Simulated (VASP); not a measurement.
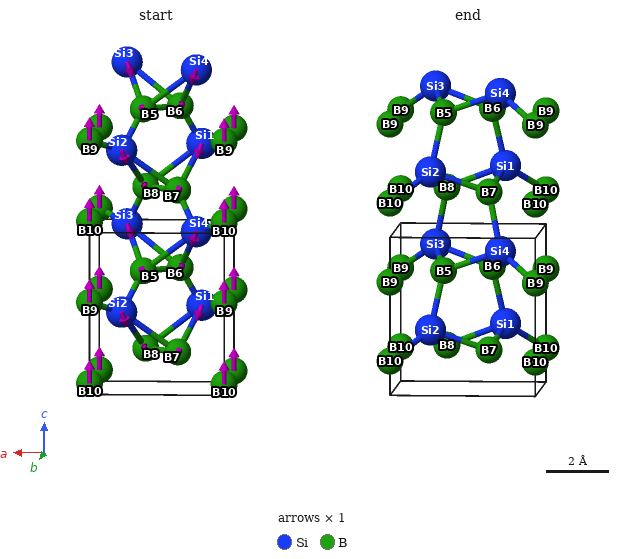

The structure of crystalline Si$_{2}$B$_{3}$ (a generated structure, set up in P4_2cm) before (left) and after (right) a relaxation, at one scale. The purple arrows give the displacements (the part carried along by the change of the cell is left out), at their true length.

The picture is a ball-and-stick view of the cell of the calculation, repeated 1 × 1 × 2 with one cell outlined, seen from a free direction.

The run lets cell and atoms move.

All numbers below come from VASP, Kohn-Sham DFT of a periodic cell, PBE, VASP PAW PBE potentials, recommended.

The input:
```
  PREC = Normal
  ENCUT = 520
  EDIFF = 1E-4
  ISMEAR = 0
  SIGMA = 0.15
  LREAL = Auto
  LASPH = T
  NELM = 60
  ALGO = Fast
  ISIF = 3
  LWAVE = F
  LCHARG = F
  GGA = PE
  IBRION = 2
  NSW = 24
  EDIFFG = -0.08
```

Launched with:
```bash
cat potpaw_PBE.64/Si/POTCAR potpaw_PBE.64/B/POTCAR > POTCAR
mpirun -np 1 vasp_std > vasp.out
```

Question: What changed between the two?

Answer: The relaxation stopped without meeting its thresholds, so the last structure isn't shown to be converged. Over 23 geometry steps the energy falls by 2643 meV per atom. Largest force component: 15 eV/Å at the start, 0.27 eV/Å at the end. Pressure: 108.33 GPa at the start and 0.45 GPa at the end. The largest moves relative to the cell, 0.77 Å, are those of B9 and B10. B9 goes along +c. Largest moves by element: B 0.77 Å, Si 0.57 Å. Cell: a = b 4.401 → 4.751 Å (+8.0 %), c 5.303 → 5.177 Å (−2.4 %). Volume +13.8 %. Among the contacts that change: Si1–B9 1.445 → 2.423 Å, Si1–Si2 2.772 → 3.489 Å, Si1–B10 2.635 → 1.966 Å, B5–B6 1.597 → 2.103 Å. New bonds form, among them: Si1–B10 (2.64 → 1.97 Å), Si2–B10 (2.64 → 1.97 Å), Si3–B9 (2.64 → 1.97 Å), Si4–B9 (2.64 → 1.97 Å). Bonds break, among them: B5–B6 (1.60 → 2.10 Å), B7–B8 (1.60 → 2.10 Å), Si1–B9 (1.45 → 2.42 Å), Si2–B9 (1.45 → 2.42 Å). Bond angles that change, for instance: Si1–B6–Si3 132.2° → 117.7°, Si3–B6–Si4 95.3° → 104.4°, B6–Si1–B7 92.4° → 95.5°. The space group stays P4_2cm (No. 101). At step 1 the optimiser overshot: the energy rose above the start, and later steps came back. The volume changes by over a tenth within one run on a fixed set of plane waves, so the end point should be relaxed again from the new cell.

Run time: the PBE cell relaxation behind this (10 atoms in its input) lasted 3.3 min of wall time on one MPI rank of Intel Xeon Platinum 8488C (Sapphire Rapids). The host was shared, so the time is rough.
